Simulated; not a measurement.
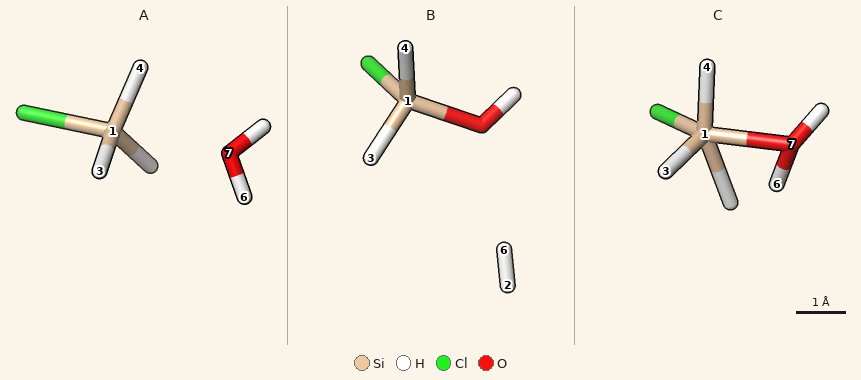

Three geometries of SiH$_{5}$OCl: a saddle point and the two minima that it joins, in shuffled order. Style: stick. Shown from a free direction. Sticks join atoms that are closer than about 1.2 times the sum of their covalent radii (a little more with hydrogen).

Stationary points at PBE0-D4/def2-TZVP, single-point energies with CCSD(T)/CBS, BLYP-D4, wB97M-V (def2-TZVPP where no basis is named). The energies are electronic, without zero-point or thermal terms, and both ends are the minima reached downhill from the saddle, with any fragments still in contact. CCSD(T)/CBS stands for a frozen-core estimate: MP2 correlation extrapolated from def2-TZVPP and def2-QZVPP, CCSD(T) minus MP2 from the smaller set.

**Which frame is the transition state, what reaction does it lead through, and what barrier is to be expected?**

Frame C is the saddle point. Counted by bonded pieces, A holds H₂O + SiH₃Cl and B holds H₂ + SiH₃ClO. From A over the saddle to B, bonds form: O–Si (2.73 → 1.86 → 1.63 Å), H–H (2.98 → 1.10 → 0.75 Å). Bonds break: H–Si (1.48 → 1.71 → 4.41 Å), H–O (0.96 → 1.15 → 2.64 Å). The saddle has one imaginary mode, 1327i cm⁻¹. With CCSD(T)/CBS the barrier is 173.4 kJ/mol from A and 242.4 kJ/mol from B, and B lies 69.0 kJ/mol below A.

```tsv
level	barrier from A (kJ/mol)	barrier from B (kJ/mol)	B less A (kJ/mol)
CCSD(T)/CBS	173.4	242.4	−69.0
BLYP-D4	156.3	228.3	−72.0
wB97M-V	165.5	232.7	−67.2
```

Against CCSD(T)/CBS, wB97M-V comes closest on the barrier from A (−7.8 kJ/mol) and BLYP-D4 misses most (−17.1 kJ/mol).

Limits of the set-up: the start holds two separate molecules, 2.7 Å apart at their closest, whose relative position is a soft coordinate.

Wall time of the runs with 8 atoms in the input, where recorded: BLYP-D4/def2-TZVPP (3 runs), 1.7 to 2.1 s each; wB97M-V/def2-TZVPP (3 runs), 7.5 to 8.5 s each; PBE0-D4/def2-TZVP vibrational analysis (3 runs), 70 to 74 s each. They ran on 2 threads of Arm Neoverse V1. Launch command: `dft run in.yaml --threads 2 --pin off --events-out ev --progress --plain --max-ram 4352MiB`. Each time covers all that its run computed. The hosts were shared, so the times are rough. The program was a development build.
